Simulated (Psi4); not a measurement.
## ZnH2O2: polarizability calculation

System: ZnH2O2, SMILES [OH][Zn][OH].
Method: CAM-B3LYP/cc-pVDZ, RKS (Psi4 1.11).

The geometry comes from this level: PBE0-D4/def2-TZVP.

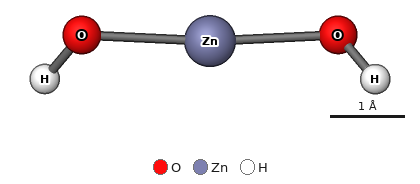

**Figure 1.** The structure (ball-and-stick view, seen on its broad side). Sticks mark near contacts.

The input (h2o2zn.py)
```python
import psi4

psi4.set_memory('1600 MB')
psi4.set_num_threads(1)
psi4.core.set_output_file('output.dat', False)

geom = psi4.geometry("""
0 1
O     -1.34737473    -0.52061955    -3.05417536
Zn     0.08371487    -0.34827652    -0.04535343
O      1.57754337    -0.48528167     2.93455570
H     -2.93739029     0.33618228    -3.19666071
H      2.71780411     0.87872265     3.28358811
units au
symmetry c1
""")

psi4.set_options(dict(puream=True, scf_type='pk', dft_radial_points=99, dft_spherical_points=590))

e, wfn = psi4.properties('cam-b3lyp/cc-pVDZ', properties=['dipole_polarizabilities'], return_wfn=True)
print(f'cam-b3lyp/cc-pVDZ energy: {e:.10f} Eh')
for k, v in sorted(psi4.core.scalar_variables().items()):
    print(f'{k:45s} {v:18.10f}')
```

Launch command:
```bash
python h2o2zn.py
```

What the program printed
```
=> Loading Basis Set <=

    Name: CC-PVDZ
    Role: ORBITAL
    Keyword: BASIS

         ---------------------------------------------------------
                                   SCF
                              RKS Reference
                        1 Threads,   1525 MiB Core
         ---------------------------------------------------------

  ==> Geometry <==

    Molecular point group: c1
    Full point group: C1

    Geometry (in Bohr), charge = 0, multiplicity = 1:

       Center              X                  Y                   Z               Mass
    ------------   -----------------  -----------------  -----------------  -----------------
         O           -1.437353564761    -0.141489972153    -3.005927820544    15.994914619570
         ZN          -0.006263964761     0.030853057847     0.002894109456    63.929142010000
         O            1.487564535239    -0.106152092153     2.982803239456    15.994914619570
         H           -3.027369124761     0.715311857847    -3.148413170544     1.007825032230
         H            2.627825275239     1.257852227847     3.331835649456     1.007825032230

  Running in c1 symmetry.

  Rotational constants: A =     11.92366  B =      0.15330  C =      0.15321 [cm^-1]
  Rotational constants: A = 357462.47089  B =   4595.92882  C =   4593.26811 [MHz]
  Nuclear repulsion =  178.092009552184152

  Charge       = 0
  Multiplicity = 1
  Electrons    = 48
  Nalpha       = 24
  Nbeta        = 24

  ==> Algorithm <==

  SCF Algorithm Type is PK.
  DIIS enabled.
  MOM disabled.
  Fractional occupation disabled.
  Guess Type is SAD.
  Energy threshold   = 1.00e-06
  Density threshold  = 1.00e-06
  Integral threshold = 1.00e-12

  ==> Primary Basis <==

  Basis Set: CC-PVDZ
    Blend: CC-PVDZ
    Number of shells: 33
    Number of basis functions: 81
    Number of Cartesian functions: 89
    Spherical Harmonics?: true
    Max angular momentum: 3

  ==> DFT Potential <==

   => LibXC <=

    Version 7.1.2

   => Composite Functional: CAM-B3LYP <=

    CAM-B3LYP Hyb-GGA Exchange-Correlation Functional

    Deriv               =              1
    GGA                 =           TRUE
    Meta                =          FALSE

    Exchange Hybrid     =           TRUE
    MP2 Hybrid          =          FALSE

   => Exchange Functionals <=

    0.3500         Becke 88 [omega = 0.3300]
    0.4600   Short-range recipe for B88 functional - erf [omega = 0.3300]

   => Exact (HF) Exchange <=

    0.4600            HF,LR [omega = 0.3300]
    0.1900               HF

   => Correlation Functionals <=

    0.1900   Vosko, Wilk & Nusair (VWN5)
    0.8100   Lee, Yang & Parr

   => LibXC Density Thresholds  <==

    XC_HYB_GGA_XC_CAM_B3LYP:  1.00E-14

   => Molecular Quadrature <=

    Radial Scheme          =       TREUTLER
    Pruning Scheme         =           NONE
    Nuclear Scheme         =       TREUTLER

    Blocking Scheme        =         OCTREE
    BS radius alpha        =              1
    Pruning alpha          =              1
    Radial Points          =             99
    Spherical Points       =            590
    Total Points           =         281639
    Total Blocks           =           2126
    Max Points             =            256
    Max Functions          =             81
    Weights Tolerance      =       1.00E-15

  ==> Integral Setup <==

  Using in-core PK algorithm.
   Calculation information:
      Number of atoms:                   5
      Number of AO shells:              33
      Number of primitives:            228
      Number of atomic orbitals:        89
      Number of basis functions:        81

      Integral cutoff                 1.00e-12
      Number of threads:                 1

  Performing in-core PK
  Using 16548543 doubles for integral storage.
  We computed 149778 shell quartets total.
  Whereas there are 157641 unique shell quartets.

  Computing range-separated integrals for PK
  We computed 149778 wK shell quartets total.
  Whereas there are 157641 wK unique shell quartets.

  ==> DiskJK: Disk-Based J/K Matrices <==

    J tasked:                  Yes
    K tasked:                  Yes
    wK tasked:                 Yes
    Omega:               3.300E-01
    Memory [MiB]:              589
    Schwarz Cutoff:          1E-12

  Cached 100.0% of DFT collocation blocks in 0.542 [GiB].

  Minimum eigenvalue in the overlap matrix is 4.2272710832E-03.
  Reciprocal condition number of the overlap matrix is 9.5528463174E-04.
    Using symmetric orthogonalization.

  ==> Pre-Iterations <==

  SCF Guess: Superposition of Atomic Densities via on-the-fly atomic UHF (no occupation information).

   -------------------------
    Irrep   Nso     Nmo
   -------------------------
     A         81      81
   -------------------------
    Total      81      81
   -------------------------

  ==> Iterations <==

                        Total Energy        Delta E     RMS |[F,P]|

   @RKS iter SAD: -1927.68806491555483   -1.92769e+03   0.00000e+00
   @RKS iter   1: -1928.76157943119733   -1.07351e+00   4.73114e-02 ADIIS/DIIS
   @RKS iter   2: -1883.81227406276298    4.49493e+01   1.06342e-01 ADIIS
   @RKS iter   3: -1929.13294390166743   -4.53207e+01   4.75454e-02 ADIIS/DIIS
   @RKS iter   4: -1931.17620163417973   -2.04326e+00   2.89733e-03 ADIIS/DIIS
   @RKS iter   5: -1931.18537765855081   -9.17602e-03   5.26701e-04 ADIIS/DIIS
   @RKS iter   6: -1931.18573604305311   -3.58385e-04   1.07873e-04 ADIIS/DIIS
   @RKS iter   7: -1931.18575086765941   -1.48246e-05   5.84355e-05 DIIS
   @RKS iter   8: -1931.18575776966509   -6.90201e-06   1.40065e-05 DIIS
   @RKS iter   9: -1931.18575822597563   -4.56311e-07   1.71432e-06 DIIS
   @RKS iter  10: -1931.18575823682431   -1.08487e-08   7.04586e-07 DIIS
  Energy and wave function converged.

  ==> Post-Iterations <==

   Electrons on quadrature grid:
      Ntotal   =   47.9999999699 ; deviation = -3.014e-08

    Orbital Energies [Eh]
    ---------------------

    Doubly Occupied:

       1A   -347.335495     2A    -42.285522     3A    -37.266457
       4A    -37.266422     5A    -37.262423     6A    -19.189469
       7A    -19.189461     8A     -4.915197     9A     -3.308723
      10A     -3.308658    11A     -3.302930    12A     -1.034783
      13A     -1.023910    14A     -0.620550    15A     -0.598372
      16A     -0.591966    17A     -0.588250    18A     -0.588249
      19A     -0.506606    20A     -0.491295    21A     -0.391312
      22A     -0.375478    23A     -0.349650    24A     -0.349638

    Virtual:

      25A     -0.006301    26A      0.042289    27A      0.046632
      28A      0.088596    29A      0.164110    30A      0.174372
      31A      0.196355    32A      0.220159    33A      0.239073
      34A      0.452475    35A      0.590600    36A      0.590862
      37A      0.630033    38A      0.634198    39A      0.767838
      40A      0.803646    41A      0.987467    42A      1.080823
      43A      1.081065    44A      1.095536    45A      1.146128
      46A      1.152033    47A      1.195450    48A      1.212446
      49A      1.223017    50A      1.275312    51A      1.329768
      52A      1.441021    53A      1.461467    54A      1.592689
      55A      1.642835    56A      2.037163    57A      2.059286
      58A      2.211894    59A      2.235901    60A      2.771646
      61A      2.776523    62A      2.927053    63A      2.991167
      64A      3.023152    65A      3.028209    66A      3.081622
      67A      3.286293    68A      3.610570    69A      3.611822
      70A      3.749944    71A      3.766287    72A      3.771590
      73A      3.773006    74A      4.119008    75A      5.462617
      76A      5.462617    77A      5.468508    78A      5.468760
      79A      5.508617    80A      5.512252    81A      5.697405

    Final Occupation by Irrep:
              A
    DOCC [    24 ]
    NA   [    24 ]
    NB   [    24 ]

  @RKS Final Energy: -1931.18575823682431

   => Energetics <=

    Nuclear Repulsion Energy =            178.0920095521841517
    One-Electron Energy =               -3046.8065232032358836
    Two-Electron Energy =                1006.3547368678061957
    DFT Exchange-Correlation Energy =     -68.8259814535787484
    Empirical Dispersion Energy =           0.0000000000000000
    VV10 Nonlocal Energy =                  0.0000000000000000
    Total Energy =                      -1931.1857582368243129

Computation Completed

Properties will be evaluated at   0.000000,   0.000000,   0.000000 [a0]

Properties computed using the CAM-B3LYP density matrix

 Multipole Moments:

 ------------------------------------------------------------------------------------
     Multipole            Electronic (a.u.)      Nuclear  (a.u.)        Total (a.u.)
 ------------------------------------------------------------------------------------

 L = 1.  Multiply by 2.5417464519 to convert [e a0] to [Debye]
 Dipole X            :          0.0307042           -0.1857750           -0.1550708
 Dipole Y            :         -0.1519917            0.9176193            0.7656276
 Dipole Z            :         -0.0139748            0.0852491            0.0712744
 Magnitude           :                                                    0.7844187

 ------------------------------------------------------------------------------------

         ---------------------------------------------------------
                       CPSCF Linear Response Solver
         ---------------------------------------------------------

   ==> Requested Responses <==

    Dipole polarizabilities

   ==> Coupled-Perturbed RKS Solver <==

    Maxiter             =         100
    Convergence         =   1.000E-06
    Number of equations =           3
   -----------------------------------------------------
     Iter   Residual RMS      Max RMS  Remain  Time [s]
   -----------------------------------------------------
    Guess      2.399e+00    2.475e+00       3         3
        1      1.067e+00    1.440e+00       3         6
        2      3.555e-01    4.026e-01       3         9
        3      1.098e-01    1.336e-01       3        12
        4      4.555e-02    7.210e-02       3        15
        5      1.621e-02    1.852e-02       3        18
        6      5.097e-03    5.956e-03       3        21
        7      2.481e-03    2.872e-03       3        24
        8      4.755e-04    5.430e-04       3        27
        9      8.817e-05    1.033e-04       3        30
       10      1.613e-05    1.939e-05       3        33
       11      3.071e-06    3.106e-06       3        37
       12      8.366e-07    9.397e-07       0        40
   -----------------------------------------------------

    Solver has converged.

   ==> Response Properties <==

    => Dipole polarizabilities <=

              X          Y          Z
    ----- ---------- ---------- ----------
      X     24.03137    0.12264    6.58704
      Y      0.12264   20.39757    0.29775
      Z      6.58704    0.29775   31.54104

	total time  =        232 seconds =       3.87 minutes
```

Standard output
```
cam-b3lyp/cc-pVDZ energy: -1931.1857582368 Eh
CURRENT ENERGY                                  -1931.1857582368
CURRENT REFERENCE ENERGY                        -1931.1857582368
DD SOLVATION ENERGY                                 0.0000000000
DFT FUNCTIONAL TOTAL ENERGY                     -1931.1857582368
DFT TOTAL ENERGY                                -1931.1857582368
DFT VV10 ENERGY                                     0.0000000000
DFT XC ENERGY                                     -68.8259814536
DIPOLE POLARIZABILITY XX                           24.0313728811
DIPOLE POLARIZABILITY XY                            0.1226432149
DIPOLE POLARIZABILITY XZ                            6.5870426165
DIPOLE POLARIZABILITY YX                            0.1226433108
DIPOLE POLARIZABILITY YY                           20.3975745852
DIPOLE POLARIZABILITY YZ                            0.2977485920
DIPOLE POLARIZABILITY ZX                            6.5870426736
DIPOLE POLARIZABILITY ZY                            0.2977489646
DIPOLE POLARIZABILITY ZZ                           31.5410436098
GRID ELECTRONS ALPHA                               23.9999999849
GRID ELECTRONS BETA                                23.9999999849
GRID ELECTRONS TOTAL                               47.9999999699
NUCLEAR REPULSION ENERGY                          178.0920095522
ONE-ELECTRON ENERGY                             -3046.8065232032
PCM POLARIZATION ENERGY                             0.0000000000
PE ENERGY                                           0.0000000000
SCF ITERATION ENERGY                            -1931.1857582368
SCF ITERATIONS                                     10.0000000000
SCF TOTAL ENERGY                                -1931.1857582368
TWO-ELECTRON ENERGY                              1006.3547368678
XC GRID RADIAL POINTS                              99.0000000000
XC GRID SPHERICAL POINTS                          590.0000000000
XC GRID TOTAL POINTS                           281639.0000000000
```

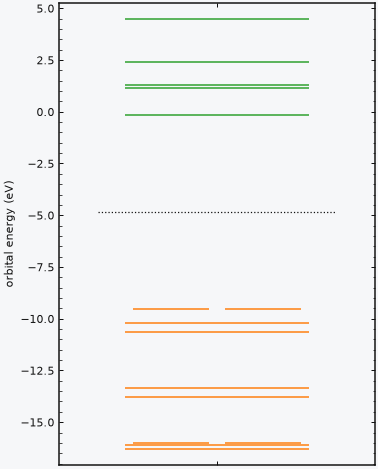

**Figure 2.** Orbital energies near the frontier; the dotted line parts filled from empty levels, and levels within 0.02 eV of each other stand side by side. Highest filled −9.51 eV, lowest empty −0.17 eV, 9.34 eV apart.

Results in brief

```csv
quantity,value
outcome,converged
total energy,−1931.185758 hartree
basis functions,81
HOMO,−9.51 eV
LUMO,−0.17 eV
dipole moment,1.99 D
hardware,"1 thread of Intel Xeon @ 2.50GHz (Skylake/Cascade Lake), 16 GiB of memory available, shared host"
wall time,3.9 min
peak memory,1.9 GiB
```
